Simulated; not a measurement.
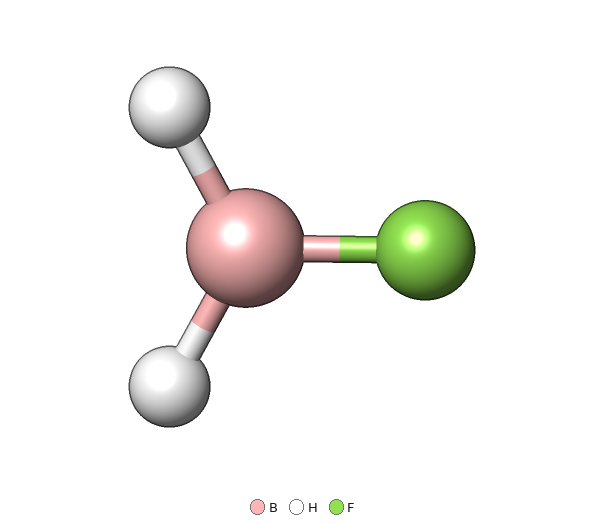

A ball-and-stick model of a molecule. Every bond is drawn as one stick, whatever its order.

Computed geometry: PBE0-D4/def2-TZVP optimisation.

Q: Count the atoms of each element.

A: BFH2, 4 atoms: 1 boron, 1 fluorine and 2 hydrogen.

Q: How many bonds of each kind are drawn?

A: 2 B–H, 1 B–F. Sticks follow a distance rule.

Q: Which point group does it belong to?

A: C2v.

Q: How many sets of symmetry-equivalent atoms are there?

A: 3: 1 B, 2 H, 1 F.

Run time: the PBE0-D4/def2-TZVP relaxation behind this (4 atoms in its input) took 1.5 s (wall time) on 4 threads (processor not recorded). The program was a development build.
